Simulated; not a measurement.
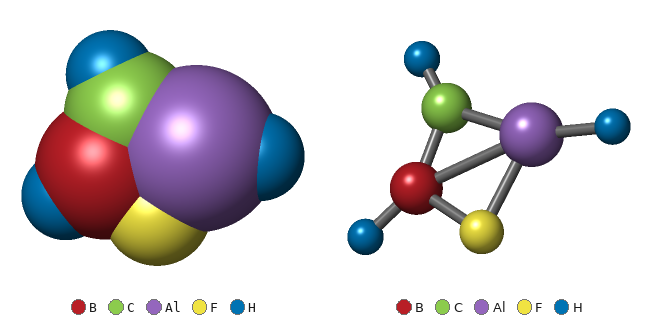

Two views of one molecule.

Computed geometry: PBE0-D4/def2-TZVP optimisation. No frequency run is at hand to confirm it as a minimum.

Question: What is the molecular formula?

Answer: CH₃AlBF, 7 atoms: 1 carbon, 3 hydrogen, 1 aluminium, 1 boron and 1 fluorine.

Question: Count the bonded pairs by element.

Answer: 1 C–B, 1 Al–H, 1 C–Al, 1 C–H, 1 B–F, 1 B–H, 1 Al–F, 1 Al–B. Sticks follow a distance rule.

Question: How many sets of symmetry-equivalent atoms are there?

Answer: 7: 1 B, 1 C, 1 Al, 1 F, 1 H, 1 H, 1 H.

Time and hardware: the PBE0-D4/def2-TZVP run behind this (7 atoms in its input) took 25 s of wall time on 2 threads of Arm Neoverse V2. The host was shared, so the time is rough. The program was a development build.
